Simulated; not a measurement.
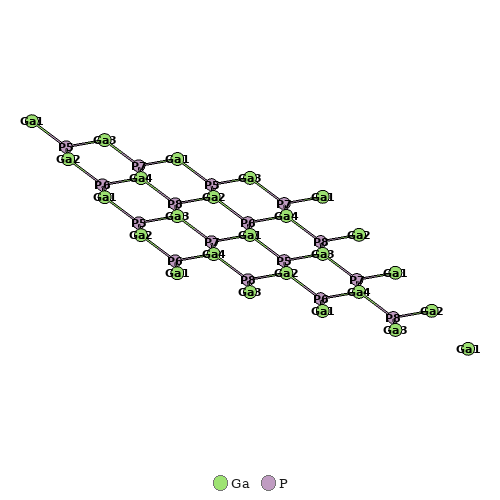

The system is Si on a two-dimensional sheet of GaP of the honeycomb type (8 atoms of substrate and one adsorbate in a 2 × 2 cell); the picture shows it without the atoms that are moved over the map. Si is moved over the surface cell at a fixed height above a rigid substrate; the origin of the map has the adsorbate above Ga1; the height is held at 2.20 Å. Places are given modulo a cell vector. The map is drawn in real space over the plane of the surface. The grid has 6 × 6 points; 10 points were computed and 26 follow by symmetry. Places are given in fractions of the 1 × 1 surface cell. All energies are given in eV relative to the lowest grid point. Energies and slopes of some neighbouring points disagree (a jump in structure or state, or too coarse a mesh). The magnetic moment jumps between some neighbouring points. At a fixed height the lowest place need not be the adsorption site. The calculation used an electronic-structure code, DFT PBE+D3(BJ), scalar-relativistic, plane waves, PAW. Settings: cutoff 420 eV, k-mesh 6×6×1, gaussian smearing 0.05 eV, spin-polarised.

Range: position of Si9 along the first surface vector from 0.000 to 0.833; position of Si9 along the second surface vector from 0.000 to 0.833.

What will the energy surface look like?

Answer. The lowest grid point is at the top site over a surface P atom, (2/6, 4/6) of the cell vectors. The highest grid point, the top site over a surface Ga atom, (0/6, 0/6) of the cell vectors, lies 1.10 eV above the lowest. At the lowest point the adsorbate has 1 P at 2.60 Å as nearest neighbours, at the highest 1 Ga at 2.20 Å.

```
second ↓, first →   0/6   1/6   2/6   3/6   4/6   5/6
              5/6  0.70  0.28  0.06  0.06  0.28  0.70
              4/6  0.33  0.06  0.00  0.06  0.33  0.46
              3/6  0.22  0.06  0.06  0.22  0.51  0.51
              2/6  0.33  0.28  0.33  0.51  0.77  0.51
              1/6  0.70  0.70  0.46  0.51  0.51  0.46
              0/6  1.10  0.70  0.33  0.22  0.33  0.70
```

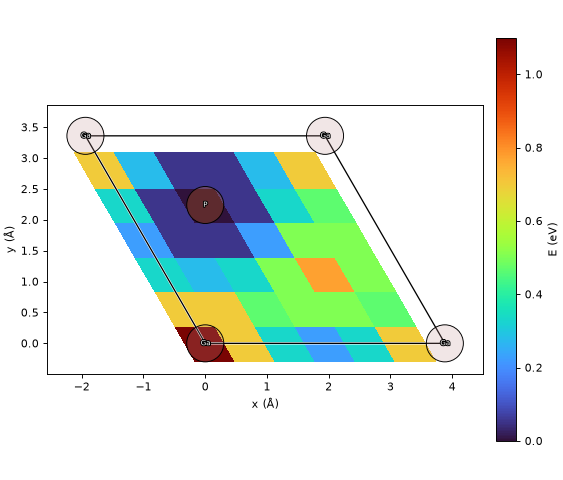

The picture shows one coloured cell a grid point, labelled circles for the atoms of the top layer, the outline of one cell of the plane.

Time for the 10 points that were run: 26 min on 1 thread of Intel(R) Xeon(R) 6975P-C (Granite Rapids) (shared host).

PAW datasets: the set soft_1.
